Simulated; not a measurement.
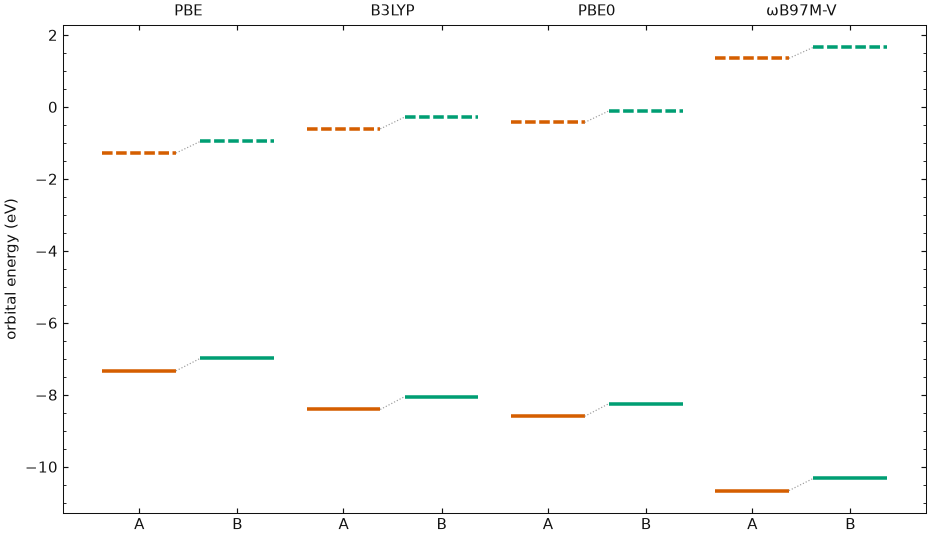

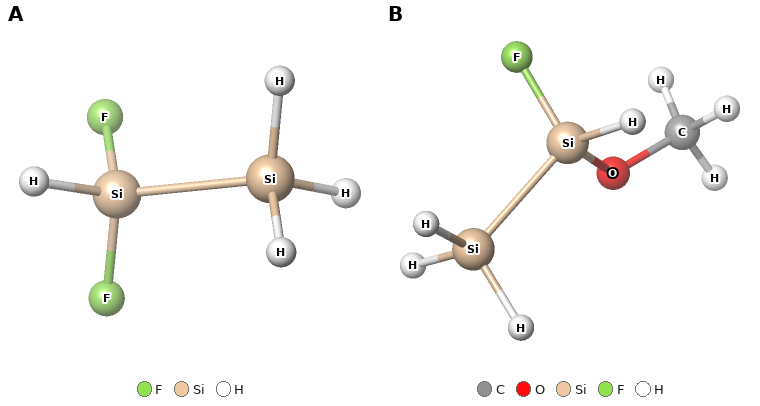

One change: A, Si₂H₄F₂ (SMILES F[SiH](F)[SiH3]), becomes B, CH₇FOSi₂ (SMILES CO[Si@@H](F)[SiH3]). F on Si is replaced by CH₃O (bound through O). HOMO (solid) and LUMO (dashed) computed in def2-TZVPP at PBE0-D4/def2-TZVP geometries, both minima by their frequencies, gas phase. Empty levels above zero depend strongly on the basis.

What does the change do to HOMO and LUMO?

PBE: the HOMO rises by 0.35 eV, the LUMO rises by 0.33 eV, and the separation goes from 6.05 to 6.03 eV. B3LYP: the HOMO rises by 0.36 eV, the LUMO rises by 0.33 eV, and the separation goes from 7.80 to 7.77 eV. PBE0: the HOMO rises by 0.36 eV, the LUMO rises by 0.33 eV, and the separation goes from 8.17 to 8.14 eV. ωB97M-V: the HOMO rises by 0.34 eV, the LUMO rises by 0.31 eV, and the separation goes from 12.02 to 11.98 eV.

Do the functionals agree on the effect?

They agree on the direction for both levels; the HOMO shift lies between 0.34 and 0.36 eV and the LUMO shift between 0.31 and 0.33 eV, while the separations themselves differ by up to 6.0 eV between functionals.

Note: one conformer of each flexible molecule.
